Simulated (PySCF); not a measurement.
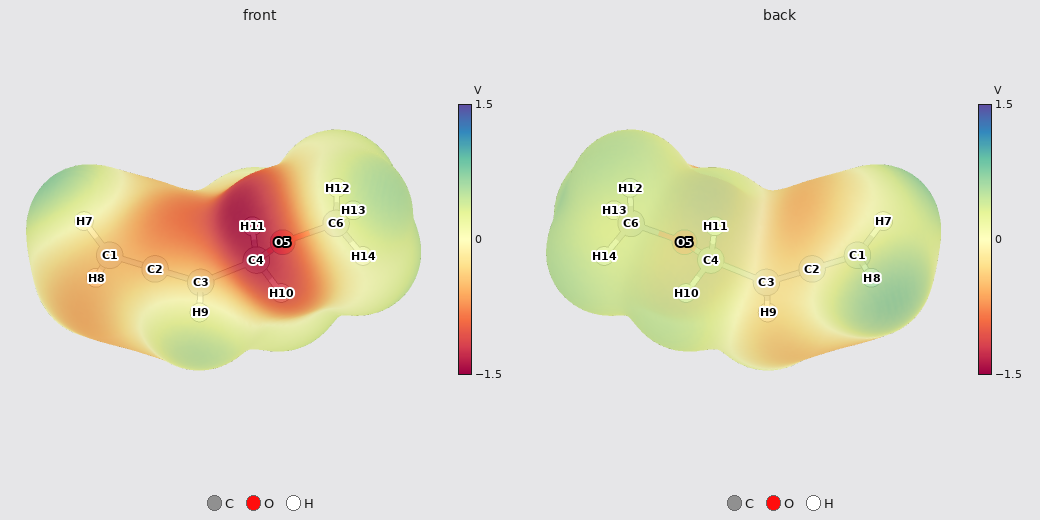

Figure 1: C$_{5}$H$_{8}$O (SMILES C=C=CCOC). The molecular electrostatic potential painted on the density surface at 0.001 e/bohr³, seen from the front and from behind; the colour scale runs from red (negative) to blue (positive).

Geometry: PBE0-D3(BJ)/def2-SVP.

Method: PBE0/pcSseg-1, SCF density, gas phase, non-relativistic in PySCF.

```yaml
atoms:
  - { symbol: C, position_ang: [-3.2272, -0.0703, 0.1404] }
  - { symbol: C, position_ang: [-1.9902, -0.4893, 0.0737] }
  - { symbol: C, position_ang: [-0.7493, -0.8999, -0.0020] }
  - { symbol: C, position_ang: [0.4085, -0.0208, -0.3645] }
  - { symbol: O, position_ang: [1.4344, -0.2086, 0.5657] }
  - { symbol: C, position_ang: [2.5837, 0.5178, 0.2669] }
  - { symbol: H, position_ang: [-3.6556, 0.2944, 1.0804] }
  - { symbol: H, position_ang: [-3.8772, -0.0743, -0.7412] }
  - { symbol: H, position_ang: [-0.5132, -1.9541, 0.1916] }
  - { symbol: H, position_ang: [0.7651, -0.2858, -1.3849] }
  - { symbol: H, position_ang: [0.0857, 1.0392, -0.4050] }
  - { symbol: H, position_ang: [2.3934, 1.6098, 0.2455] }
  - { symbol: H, position_ang: [3.3283, 0.3103, 1.0480] }
  - { symbol: H, position_ang: [3.0137, 0.2317, -0.7146] }
```

**Which sites attract a positive test charge, and which a negative one?**

A positive charge is drawn to the negative regions and a negative charge to the positive ones. The most negative region (about −1.4 V, or −32 kcal/mol for a unit charge) lies over O5, the most positive (about +0.7 V, or +16 kcal/mol for a unit charge) over H7 and H8. O5 is a likely acceptor of a hydrogen bond.

**How polar is the molecule by this calculation?**

Its dipole moment is 1.35 D.

Run time: the PBE0/pcSseg-1 NMR shielding run behind this (14 atoms in its input) needed 14 s of wall time on one thread of Arm Neoverse V2, with a peak memory of 0.74 GiB. The host was shared, so the time is rough.
